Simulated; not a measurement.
# How the atoms sit in YSb

YSb, cubic, space group Pm3̄m (No. 221), a = 3.802 Å. Cell and atoms were relaxed with PBE.

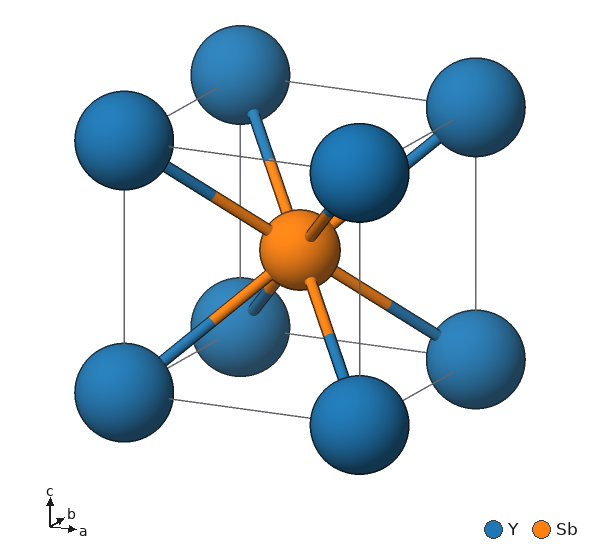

An atom on a face belongs half to this cell, one on an edge a quarter and one at a corner an eighth, since the neighbouring cells share it. That gives:

| element | place | drawn | share of each | atoms |
| --- | --- | --- | --- | --- |
| Y | at a corner | 8 | 1/8 | 1 |
| Sb | inside | 1 | 1 | 1 |

So the cell holds 1 Y and 1 Sb, which is one formula unit of YSb.

Its volume is 54.97 Å³ and the atoms in it weigh 210.67 u, so the density is 210.67 × 1.6605 / 54.97 = 6.36 g/cm³.

The structure was constructed for the calculation and doesn't come from an experiment.

Run time: 13 s on 2 threads of Arm Neoverse V1, shared host (cell relaxation, PBE, YSb, 2 atoms, k-mesh 12×12×12, cutoff 420 eV).
